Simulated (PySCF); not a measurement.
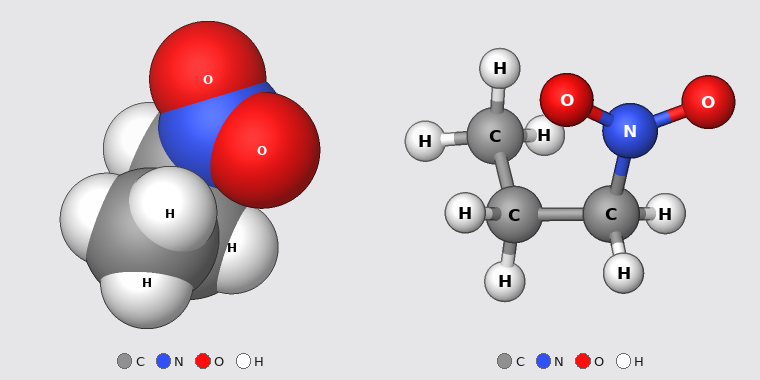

Both panels show the same species.

**Give the formula.**

C3H7NO2, 13 atoms: 3 carbon, 7 hydrogen, 1 nitrogen and 2 oxygen.

**Write the SMILES.**

CCC[N+](=O)[O-]

**Give the symmetry (Schoenflies symbol).**

C1.

More results for the same structure follow; atom numbers are the same in all pictures, views and colours differ. The computed structure is the end point of a PBE0-D3(BJ)/def2-SVP optimisation. No frequency run is at hand to confirm it as a minimum.

Excitation

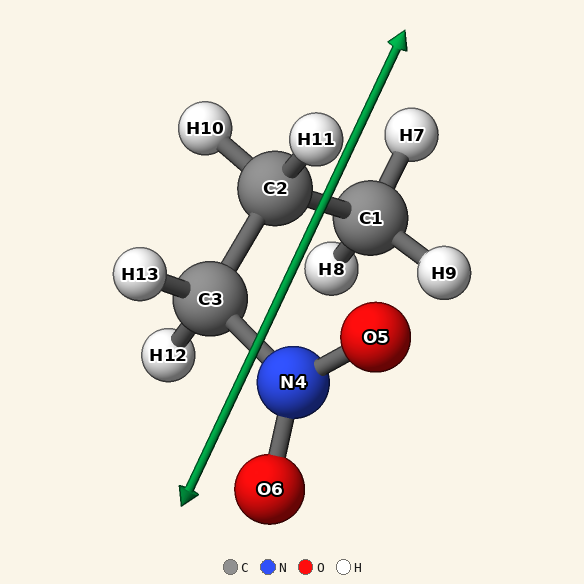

The double arrow shows the direction of the transition dipole to excited singlet state 4 (its length means nothing). No frequency run is at hand to confirm it as a minimum. Level of theory: TDDFT B3LYP/def2-SVPD, vertical, gas phase, core orbitals frozen in the response (PySCF 2.14.0).

**Give its energy, strength and character.**

7.00 eV (177 nm), oscillator strength 0.11, mainly HOMO−2 → LUMO (weight 0.61); transition dipole 2.03 D.

Polarisability

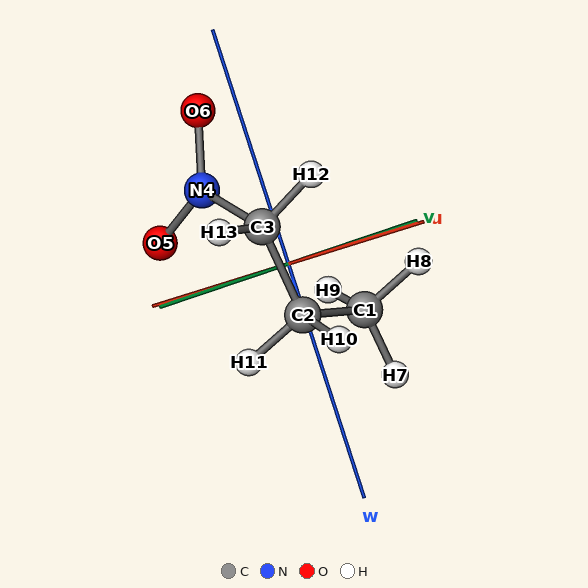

The lines u, v and w are the principal axes of the static dipole polarisability. No frequency run is at hand to confirm it as a minimum. Method: B3LYP/def2-SVPD (PySCF 2.14.0).

**Along which axis is the molecule most polarisable, and along which least?**

Most along w, least along v.

**Give the three principal values.**

u 54.5, v 48.8, w 62.2 bohr³; mean 55.2, anisotropy 11.6 bohr³.

NMR shielding

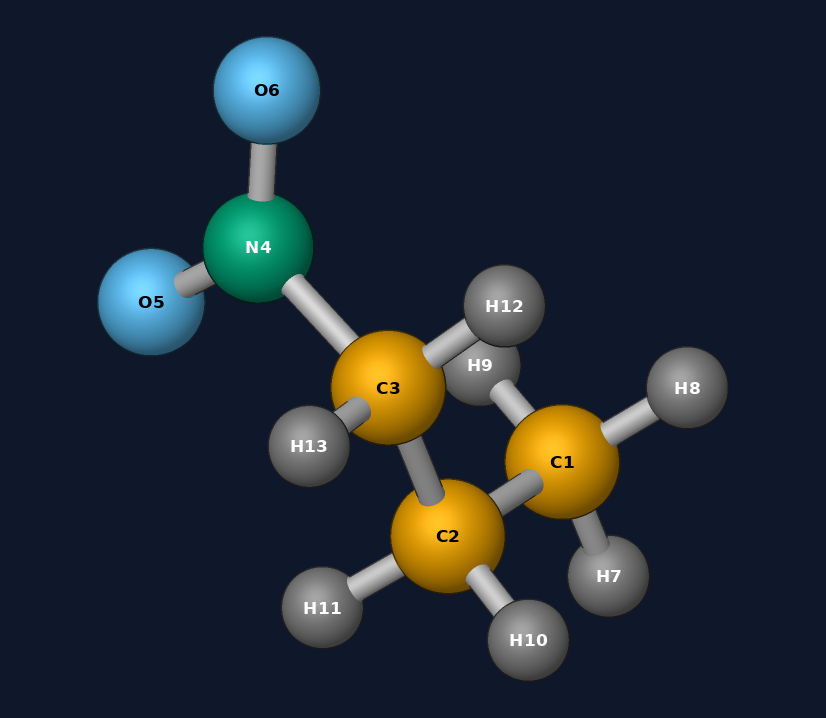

No frequency run is at hand to confirm it as a minimum. Method: GIAO WP04/pcSseg-1 NMR shielding, non-relativistic, IEF-PCM chloroform (PySCF 2.14.0). Principal shieldings σ11 ≤ σ22 ≤ σ33, span Ω = σ33 − σ11, skew κ = 3(σiso − σ22)/Ω.

Give the shielding tensors of the O atoms.

```json
{"atom": "O5", "σ11": "−734.4", "σ22": "−457.1", "σ33": "182.7", "σiso": "−336.3", "Ω": "917.1", "κ": "0.40"}
{"atom": "O6", "σ11": "−747.8", "σ22": "−454.6", "σ33": "132.8", "σiso": "−356.5", "Ω": "880.6", "κ": "0.33"}
```

Shieldings and span in ppm.

Wall-clock times with 13 atoms in the input: WP04/pcSseg-1 NMR shielding, 9.6 s; TDDFT B3LYP/def2-SVPD, 17 s; PBE0-D3(BJ)/def2-SVP geometry optimisation, 73 s. They ran on one thread of Intel Xeon Platinum 8375C. The times give a sense of scale, and aren't a controlled comparison. The hosts were shared with other jobs.
